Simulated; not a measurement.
## 1T-MnSeTe bilayer, like faces together: dipole of the cell against applied field, fitted and tested on a withheld row

System: 1T-MnSeTe bilayer, like faces together, 2 Te, 2 Mn and 2 Se in the cell. Cell as run: a = 3.640, b = 3.640, c = 26.786 Å, angles 90.0, 90.0, 120.0°, 6 atoms. From the study “1T-MnSeTe bilayer (like faces together) in a perpendicular field”.

Method: plane-wave DFT, PBE-D3(BJ), built-in PAW; response to a field along the normal, atoms held. The program's warnings: dispersion switch in reach and xc potential rough in thin density. There is no gap over 0.03 eV, with or without the field. For an open d or f shell that can be the fault of a semilocal functional without a Hubbard term. Spin-orbit coupling is left out, which matters for the bands of elements this heavy.

Results; the value marked ? is withheld:

| applied field (V/Å) | dipole of the cell (e·Å) |
| --- | --- |
| -0.3 | -0.2198 |
| -0.1 | -0.0736 |
| 0 | -0.0006 |
| 0.1 | ? |
| 0.5 | 0.3649 |

**Question.** What dipole of the cell should the row at applied field = 0.1 V/Å hold? Fit a suitable law to the other rows.

**Law.** In a weak field the induced dipole is proportional to the field, so the points should lie on a straight line whose intercept is the permanent dipole. In symbols, p = c0 + c1 F, with dipole of the cell in e·Å.

**Fit.** Least squares on 4 rows: the means are 0.025 for F and 0.017725 for the value; the sums about the means are Sxx = 0.3475 and Sxy = 0.253977. So c1 = Sxy/Sxx = 0.730871 and c0 = 0.017725 − c1 × 0.025 = -5.4676e-4.

| applied field (V/Å) | computed | fit | computed − fit |
| --- | --- | --- | --- |
| -0.3 | -0.2198 | -0.21981 | 0.00001 |
| -0.1 | -0.0736 | -0.07363 | 0.00003 |
| 0 | -0.0006 | -0.00055 | -0.00005 |
| 0.5 | 0.3649 | 0.36489 | 0.00001 |

The slope, 0.731 e Å²/V, is the response of the cell; times 14.40 eV Å it is a polarisability volume α of 10.5 Å³. Over the cell's area of 11.47 Å², 4πα/A = 11.5 Å, which in a slab model is d (1 − 1/ε).

**Prediction.** At applied field = 0.1 V/Å the law predicts 0.07254 e·Å. The computed value is 0.0724 e·Å, 0.00014 below the prediction. The row lies between fitted rows, so this is an interpolation. The miss is 4.3 times the rms residual of the fit, 0.00003.

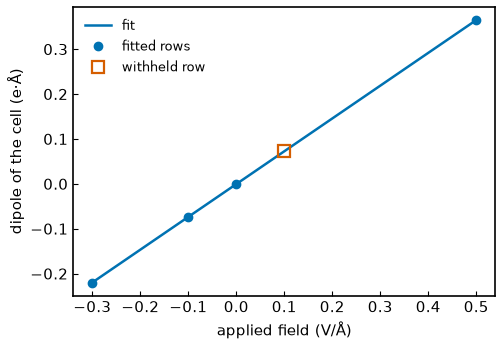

The rows, the fitted law and the withheld row.

Measured cost of this study's runs, whether or not they are used above (PBE-D3(BJ), spin-polarised, MnTeSe, 6 atoms, k-mesh 18×18×1, cutoff 420 eV), all on 4 threads of Intel Xeon Platinum 8488C (Sapphire Rapids), shared host:

| run | runs | wall time |
| --- | --- | --- |
| SCF, bands and DOS | 2 | 85 to 89 s each |
| SCF and bands | 3 | 75 to 77 s each |

[Hosts, paths, dates, database ids (printed as entryN), source tags and the programs' standing remarks are cut or masked in the printed files.]

[Maps of the electrostatic potential energy from the program leave out the sawtooth potential of an applied field or a dipole correction, so their vacuum need not be flat; planar profiles and work functions include it.]
